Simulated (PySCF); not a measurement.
# Atomic calculation for Re⁺

Re⁺, configuration 1s2 2s2 2p6 3s2 3p6 3d10 4s2 4p6 4d10 4f14 5s2 5p6 5d4 6s2, multiplicity 5. Computed at this level: unrestricted B97-3, aug-cc-pVDZ-PP with ECP60, scalar-relativistic core potential (PySCF).

## Summary

```
                                                quantity                      value
                                                 outcome                  converged
total energy (valence electrons, under a core potential)         −78.092436 hartree
                                                    ⟨S²⟩                      6.002
                                                    ⟨L²⟩                       7.82
                                          SCF iterations                         13
                                                hardware  1 CPU thread, shared host
                                                CPU time      2 s (integrals apart)
```

## Notes

This is not the ground configuration of the species. ⟨L²⟩ departs from that of the intended term, so the determinant mixes terms. To bear in mind: populations left the configuration by 0.30 electrons.

## Input file
```python
from pyscf import gto, scf, dft, mp, cc
mol = gto.M(atom="Re 0 0 0", charge=1, spin=4, symmetry="D2h",
            basis="aug-cc-pVDZ-PP",
            ecp="aug-cc-pVDZ-PP")
mf = dft.UKS(mol, xc="HYB_GGA_XC_B97_3")
mf.irrep_nelec = {'Ag': (3, 2), 'B1g': (1, 0), 'B2g': (1, 0), 'B3g': (1, 0), 'B1u': (1, 1), 'B2u': (1, 1), 'B3u': (1, 1)}
mf.kernel()
```

The script is an equivalent of what the driver set up; the driver started from orbitals of its own, so the log can be shorter than this script's would be, and it computed the properties (radii, ⟨L²⟩, response) afterwards. It held the occupations shell by shell, which the script's counts by irreducible representation don't always enforce.

## Output (extracts)
```
damping factor = 0
level_shift factor = 0
DIIS = <class 'pyscf.scf.diis.CDIIS'>
diis_start_cycle = 1
diis_space = 10
diis_damp = 0
SCF conv_tol = 1e-09
SCF conv_tol_grad = None
number electrons alpha = 9  beta = 5
XC functionals = HYB_GGA_XC_B97_3
    T. W. Keal and D. J. Tozer.,  J. Chem. Phys. 123, 121103 (2005)
cycle= 1 E= -78.0854042169537  delta_E= -0.00976  |g|= 0.0255  |ddm|= 0.329
cycle= 2 E= -78.0887409314671  delta_E= -0.00334  |g|= 0.0136  |ddm|= 0.134
cycle= 3 E= -78.0910976510139  delta_E= -0.00236  |g|= 0.0175  |ddm|= 0.13
cycle= 4 E= -78.0919701690045  delta_E= -0.000873  |g|= 0.0156  |ddm|= 0.085
cycle= 5 E= -78.0912505165578  delta_E= 0.00072  |g|= 0.0151  |ddm|= 0.0829
cycle= 6 E= -78.0923614514818  delta_E= -0.00111  |g|= 0.00253  |ddm|= 0.125
cycle= 7 E= -78.0924207381098  delta_E= -5.93e-05  |g|= 0.00402  |ddm|= 0.052
cycle= 8 E= -78.0923814333127  delta_E= 3.93e-05  |g|= 0.00711  |ddm|= 0.0131
cycle= 9 E= -78.0924349115434  delta_E= -5.35e-05  |g|= 0.000651  |ddm|= 0.026
cycle= 10 E= -78.0924352914061  delta_E= -3.8e-07  |g|= 0.000562  |ddm|= 0.00159
cycle= 11 E= -78.0924357161905  delta_E= -4.25e-07  |g|= 0.000136  |ddm|= 0.00206
cycle= 12 E= -78.0924357378128  delta_E= -2.16e-08  |g|= 7.93e-06  |ddm|= 0.000534
cycle= 13 E= -78.0924357379408  delta_E= -1.28e-10  |g|= 3.33e-07  |ddm|= 4.9e-05
converged SCF energy = -78.0924357379408  <S^2> = 6.0024977  2S+1 = 5.000999
```

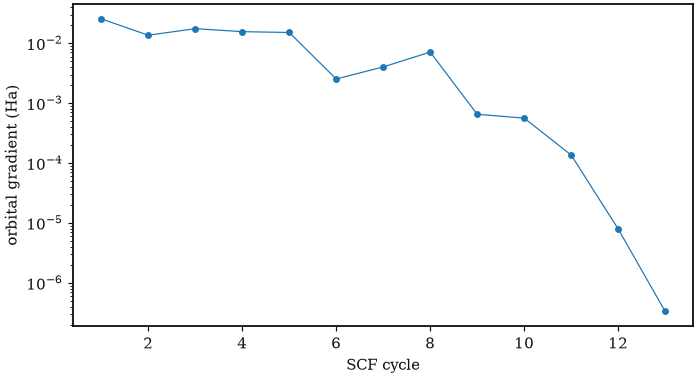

Figure 1. Convergence: orbital gradient against the SCF cycle. The residual comes down with one gentle hump, around step 8. It goes from 0.025 to 3.3×10⁻⁷ in 13 steps.

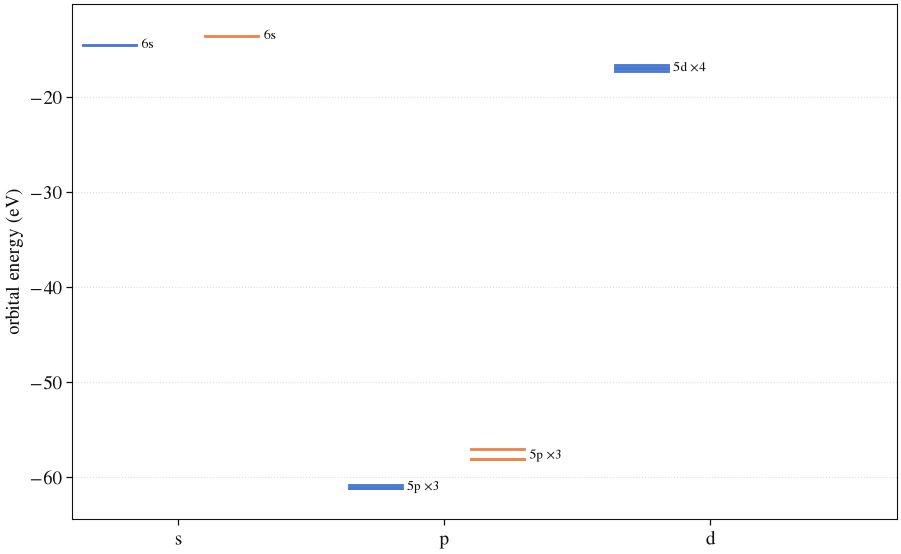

Figure 2. Orbital energies of the mean field, from the top down to −61.1 eV, by angular momentum, α spin at the left of each column and β at the right; ×n counts the orbitals under one label. The highest filled orbital is 6s β at −13.6 eV, the lowest empty one d α at −13.2 eV.
